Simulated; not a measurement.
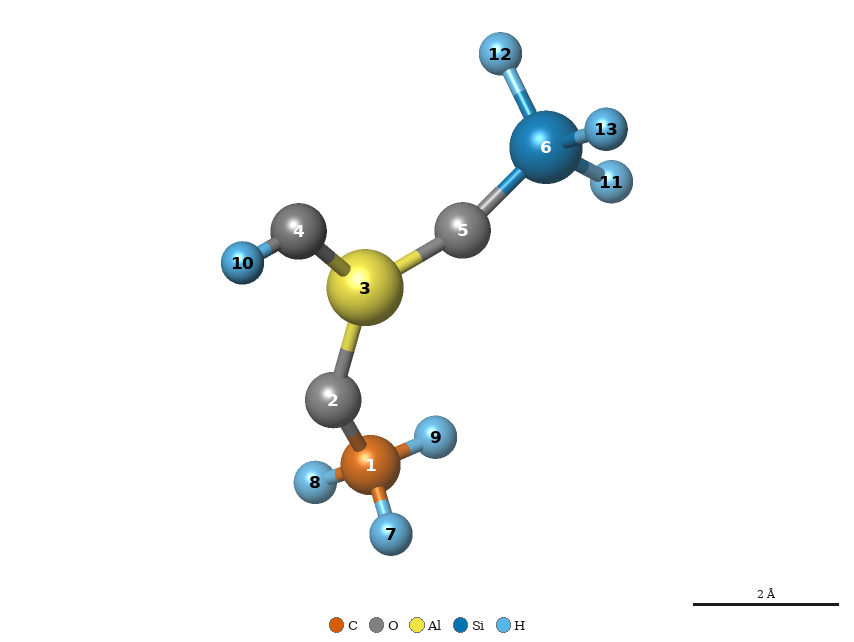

The atoms are numbered. Computed geometry: PBE-D4/def2-SVP optimisation. No frequency run is at hand to confirm it as a minimum.

Which atoms are bonded, and how long are the bonds?

```
   bond  length (Å)
  C1–O2       1.405
  C1–H7       1.114
  C1–H8       1.115
  C1–H9       1.116
 O2–Al3       1.705
 Al3–O4       1.709
 Al3–O5       1.703
 O4–H10       0.970
 O5–Si6       1.660
Si6–H11       1.506
Si6–H12       1.507
Si6–H13       1.507
```

Run time: the run behind this (13 atoms in its input) needed 63 s of wall time on 2 threads of AMD EPYC 7R13. The host was shared, so the time is rough. The program was a development build.
